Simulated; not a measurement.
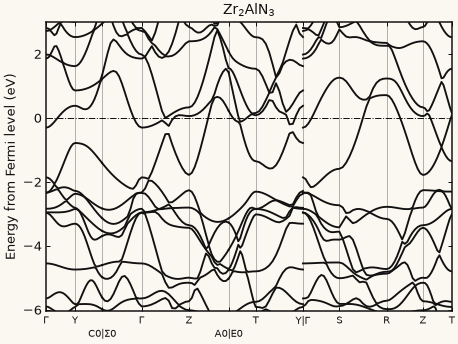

Band structure. Energies are counted from the Fermi level.

System: Zr$_{2}$AlN$_{3}$, space group Cmmm, 6 atoms in the cell.

Computed with an electronic-structure code: DFT PBE, scalar-relativistic, plane waves, PAW, no spin polarisation, 10×10×12 k mesh, 420 eV cutoff.

Does this material conduct, going by its bands?

Answer. A metal: bands cross the Fermi level along this path.

Which levels at Γ lie nearest to the Fermi level?

Answer. At Γ the nearest levels lie 0.30 eV below and 1.86 eV above the Fermi level.

On which lines of the path do bands cross the Fermi level?

Answer. Bands cross the Fermi level on Γ–Y, Σ0–Γ, Γ–Z, Z–A0, E0–T, T–Y, Γ–S, S–R, R–Z and Z–T, and not on Y–C0.

The structure is an invented one, so it need not be a known or stable phase.

Time and hardware: the PBE single point behind this (6 atoms in its input) took 4.3 min of wall time on one thread of Intel Xeon at 2.5 GHz (Skylake/Cascade Lake), with a peak memory of 0.84 GiB. The host was shared, so the time is rough. The program was a development build.
